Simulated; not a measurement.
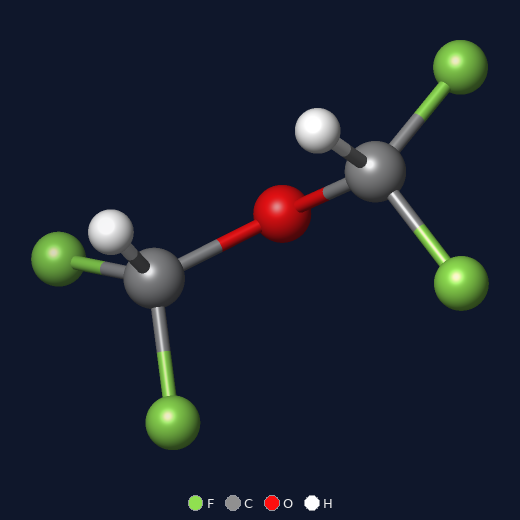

The structure as it stands in the input.

Input:

```yaml
crystal:
  periodic: [false, false, false]
  atoms:
    - {symbol: F, position_ang: [0.621853, -1.618971, 1.556753]}
    - {symbol: C, position_ang: [0.409022, -1.031360, 0.381079]}
    - {symbol: F, position_ang: [1.484521, -1.251602, -0.392906]}
    - {symbol: O, position_ang: [0.256425, 0.308526, 0.625904]}
    - {symbol: C, position_ang: [-0.433756, 1.025697, -0.316342]}
    - {symbol: F, position_ang: [-0.922971, 2.102387, 0.295896]}
    - {symbol: F, position_ang: [0.391054, 1.442739, -1.290724]}
    - {symbol: H, position_ang: [-0.468114, -1.474776, -0.105644]}
    - {symbol: H, position_ang: [-1.249636, 0.450961, -0.771215]}
basis:
  gaussian: {orbitals: "6-31G*"}
hamiltonian: {xc: {name: PBE}}
md: {timestep: 0.5 fs, n_steps: 20, ensemble: nvt_nose_hoover, temperature: 300, initial_velocities: maxwell_boltzmann, seed: 47}
```

It was started with:

```sh
dft run in.yaml --threads 4 --pin off --events-out ev --progress --plain --max-ram 10444MiB
```

Result (its end):

```
mean field -15005.56230958 eV, -551.4442437415 hartree, gradient 1.5e-5 eV, S^2 0.000000; 1 other end points of the search recorded, 0 dependent functions left out
the calculation of the forces begins
reference -15005.56232339 eV, -551.4442442490 hartree; 29, 29 occupied and 80, 80 virtual orbitals, 1061 factors
md step    20: t =    10.00 fs  T =   143.1 K  F+E_penalty+E_count = -15005.56230958 eV  E_kin = 0.129435 eV  conserved = -15005.43315538 eV  (30 SCF iters)
Total energy: -15005.56232339 eV, -551.4442442490 hartree
Atom 0 at     0.652586    -1.641792     1.565741 Å, force    -0.533362     0.083496    -0.433626 eV/Å
Atom 1 at     0.379018    -1.047953     0.355058 Å, force     0.697338     0.245386     1.770530 eV/Å
Atom 2 at     1.468433    -1.212909    -0.390030 Å, force     0.761276    -0.592100    -1.153558 eV/Å
Atom 3 at     0.272446     0.317509     0.621778 Å, force    -1.457643    -0.509143    -0.004066 eV/Å
Atom 4 at    -0.478388     0.994455    -0.342033 Å, force     0.886686     1.693344     1.301421 eV/Å
Atom 5 at    -0.934085     2.148356     0.296715 Å, force    -0.029310    -1.186091    -0.690837 eV/Å
Atom 6 at     0.427583     1.407369    -1.266766 Å, force    -0.581858    -0.033265    -0.777436 eV/Å
Atom 7 at    -0.507366    -1.511750    -0.110495 Å, force    -0.096481     0.031164    -0.035036 eV/Å
Atom 8 at    -1.330383     0.416415    -0.775292 Å, force     0.353353     0.267209     0.022609 eV/Å
Dipole moment:    -0.436053    -0.287784    -0.270867 e Å
```

The run converged.

The run behind this (9 atoms in its input) took 23 s of wall time on 4 threads of Arm Neoverse V1. The host was shared, so the time is rough. The program was a development build.
